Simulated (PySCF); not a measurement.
# Geometry relaxation, with input and output: AlHCl$_{3}$ (charge −1)

AlHCl$_{3}$, charge −1, SMILES [Cl][AlH-]([Cl])[Cl], computed with PBE0-D3(BJ)/ma-def2-SVP geometry optimisation, gas phase (PySCF 2.14.0).

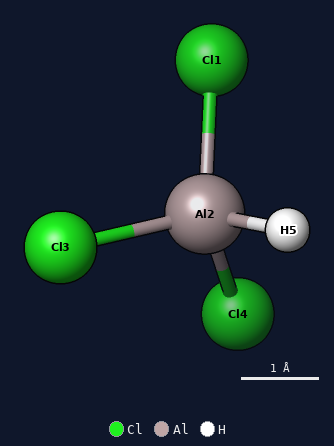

Figure 1. The input geometry (ball-and-stick view, seen at a tilt; atoms are numbered from 1 in the order of the input). Sticks mark near contacts.

**Input file**
```
{"job": {"xc": "PBE0", "basis": "ma-def2-SVP", "d3": "d3bj", "grid": 1, "kind": "geom"}, "charge": -1, "multiplicity": 1}
Cl     2.001506    -0.346725    -0.267421
Al     0.021176    -0.034173     0.380939
Cl    -0.662808     1.875577    -0.190605
Cl    -1.255387    -1.540066    -0.357181
H      0.004843    -0.107595     1.939591
```

The first line tells a small driver script what to run in PySCF; the rest is the geometry in Å.

Run on 1 CPU thread, shared host.

Command:
```bash
OMP_NUM_THREADS=1 python <driver script> task.json out
```

**The program's output**
```
step   0  E = -1622.87632339  max force = 0.024273
step   1  E = -1622.88376501  max force = 0.003792
step   2  E = -1622.88398477  max force = 0.000938
step   3  E = -1622.88400012  max force = 0.000581
step   4  E = -1622.88385904  max force = 0.003304
step   5  E = -1622.88397699  max force = 0.002011
step   6  E = -1622.88405537  max force = 0.000631
step   7  E = -1622.88405580  max force = 0.000524
optimisation converged
```

**Trajectory as extended XYZ (Å, eV, eV/Å), 8 frames, from step=0 to step=7**
```
5
Properties=species:S:1:pos:R:3:forces:R:3 step=0 energy=-44160.71410
Cl    2.0015   -0.3467   -0.2674    1.2482  -0.1912  -0.5840
Al    0.0212   -0.0342    0.3809   -0.0258  -0.0513   1.1103
Cl   -0.6628    1.8756   -0.1906   -0.3945   1.1652  -0.5375
Cl   -1.2554   -1.5401   -0.3572   -0.8150  -0.8955  -0.6150
H     0.0048   -0.1076    1.9396   -0.0128  -0.0272   0.6262
5
Properties=species:S:1:pos:R:3:forces:R:3 step=1 energy=-44160.91660
Cl    2.0650   -0.3807   -0.3368   -0.1950   0.0179   0.0676
Al    0.0224   -0.0389    0.4528    0.0019   0.0276  -0.1891
Cl   -0.6505    1.9400   -0.2765    0.0700  -0.1883   0.0986
Cl   -1.3294   -1.5643   -0.4131    0.1181   0.1361   0.0971
H     0.0040   -0.1034    2.0492    0.0050   0.0067  -0.0741
5
Properties=species:S:1:pos:R:3:forces:R:3 step=2 energy=-44160.92257
Cl    2.0452   -0.3913   -0.3526   -0.0482  -0.0024   0.0009
Al    0.0227   -0.0378    0.4460    0.0129  -0.0010  -0.0376
Cl   -0.6419    1.9367   -0.2561    0.0154  -0.0370   0.0197
Cl   -1.3338   -1.5523   -0.3968    0.0150   0.0389   0.0278
H     0.0185   -0.1036    2.0388    0.0049   0.0015  -0.0108
5
Properties=species:S:1:pos:R:3:forces:R:3 step=3 energy=-44160.92299
Cl    2.0252   -0.4128   -0.3857    0.0126  -0.0150  -0.0299
Al    0.0254   -0.0379    0.4439    0.0137  -0.0047   0.0269
Cl   -0.6284    1.9393   -0.2416   -0.0084   0.0261  -0.0104
Cl   -1.3579   -1.5340   -0.3714   -0.0250  -0.0045   0.0048
H     0.0462   -0.1031    2.0357    0.0072  -0.0019   0.0086
5
Properties=species:S:1:pos:R:3:forces:R:3 step=4 energy=-44160.91915
Cl    1.9386   -0.5013   -0.5310    0.1200  -0.0206  -0.0978
Al    0.0368   -0.0371    0.4404    0.0365  -0.0105   0.1699
Cl   -0.5791    1.9543   -0.1969   -0.0641   0.1664  -0.0640
Cl   -1.4565   -1.4658   -0.2529   -0.1107  -0.1278  -0.0701
H     0.1699   -0.0993    2.0244    0.0184  -0.0075   0.0620
5
Properties=species:S:1:pos:R:3:forces:R:3 step=5 energy=-44160.92236
Cl    1.9409   -0.4909   -0.5359    0.0724  -0.0069  -0.0683
Al    0.0362   -0.0369    0.4443    0.0227  -0.0117   0.1034
Cl   -0.5892    1.9571   -0.1947   -0.0443   0.0964  -0.0363
Cl   -1.4502   -1.4770   -0.2593   -0.0629  -0.0703  -0.0324
H     0.1721   -0.1015    2.0295    0.0121  -0.0076   0.0337
5
Properties=species:S:1:pos:R:3:forces:R:3 step=6 energy=-44160.92450
Cl    1.9474   -0.4912   -0.5282    0.0101   0.0068  -0.0324
Al    0.0350   -0.0370    0.4502    0.0022   0.0010   0.0033
Cl   -0.5898    1.9621   -0.2039   -0.0142  -0.0018   0.0139
Cl   -1.4532   -1.4789   -0.2715    0.0057  -0.0051   0.0191
H     0.1703   -0.1041    2.0373   -0.0038  -0.0008  -0.0038
5
Properties=species:S:1:pos:R:3:forces:R:3 step=7 energy=-44160.92451
Cl    1.9503   -0.4909   -0.5264   -0.0018   0.0103  -0.0269
Al    0.0354   -0.0368    0.4498    0.0057  -0.0009  -0.0020
Cl   -0.5913    1.9619   -0.2039   -0.0103  -0.0024   0.0122
Cl   -1.4521   -1.4790   -0.2724    0.0057  -0.0069   0.0162
H     0.1672   -0.1043    2.0369    0.0007  -0.0002   0.0005
```

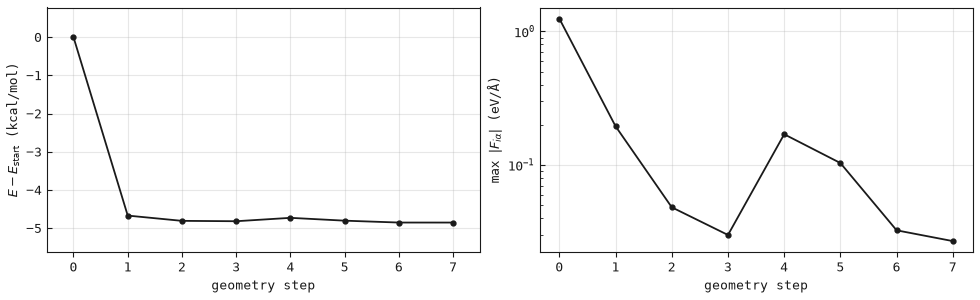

Figure 2. Progress of the relaxation, step by step (steps are counted from 0).

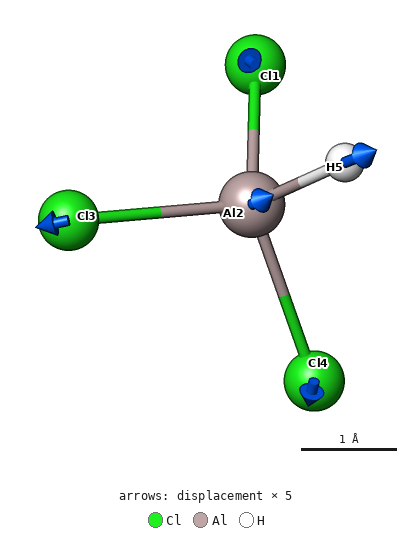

Figure 3. The starting structure with the displacements as blue arrows, magnified 5 times (ball-and-stick view, seen at a tilt). The two geometries are laid on each other by the best rigid fit. After 7 geometry steps the energy has fallen by 4.85 kcal/mol. Largest force component: 1.2 eV/Å at the start, 0.027 eV/Å at the end. The atom that moves furthest after the best rigid fit is H5 (0.11 Å). By element the largest moves are H 0.11 Å, Cl 0.08 Å, Al 0.07 Å. Distances before and after: Cl1–Al2 2.107 → 2.197 Å, Al2–Cl3 2.108 → 2.194 Å, Al2–H5 1.560 → 1.594 Å. Among the angles that change: Cl1–Al2–H5 108.1° → 111.2°, Cl1–Al2–Cl3 110.9° → 107.7°. (Atoms are counted from 1 in the order of the input.)

**Summary**

```json
{"quantity": "outcome", "value": "converged"}
{"quantity": "total energy", "value": "−1622.884056 hartree"}
{"quantity": "point group", "value": "C3v"}
{"quantity": "wall time", "value": "18 s"}
{"quantity": "peak memory", "value": "0.38 GiB"}
```

Hardware: one thread of Arm Neoverse V2. The machine was shared with other jobs.
